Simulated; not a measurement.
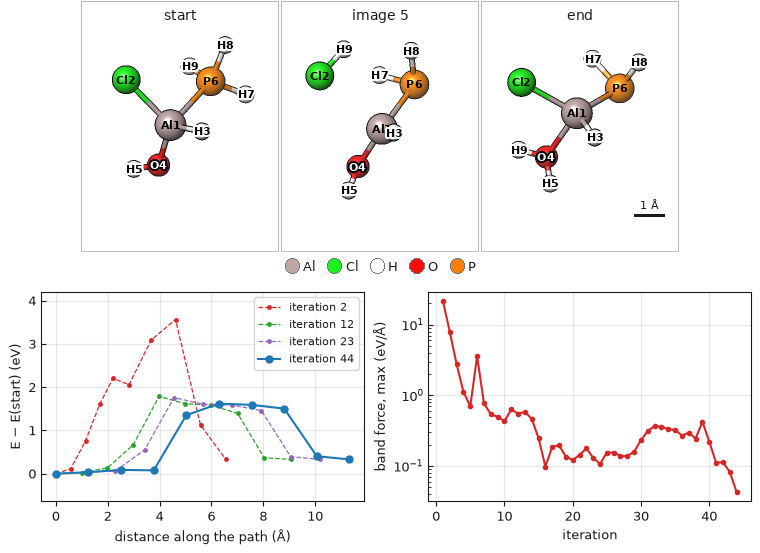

A search for the minimum-energy path of AlPH₅OCl by the nudged elastic band. Images are numbered from 0 (start) to 9 (end). The plot follows the band through its iterations. Style: ball-and-stick. Shown from a free direction.

Method: RKS PBE0/def2-SVP. Set-up: 8 movable images; no climbing image; force threshold 0.05 eV/Å; iteration limit 60; starting path through a guess of the saddle point.

> How did the profile develop, and is the result final?

The run is converged, with reservations. The band converged in 44 iterations. The largest component of the band force went from 21 to 0.043 eV/Å. No image climbed, so unless symmetry puts the highest image on the saddle point, the true maximum along this path can be higher. The first iteration put the highest image at 9.34 eV. The energy climbs by 1.62 eV to image 5 and then falls by 1.29 eV, so the end point sits at +0.33 eV.

Cost: 12 min on 2 threads of Arm Neoverse V1, with other jobs on the host, peak memory 0.2 GiB.
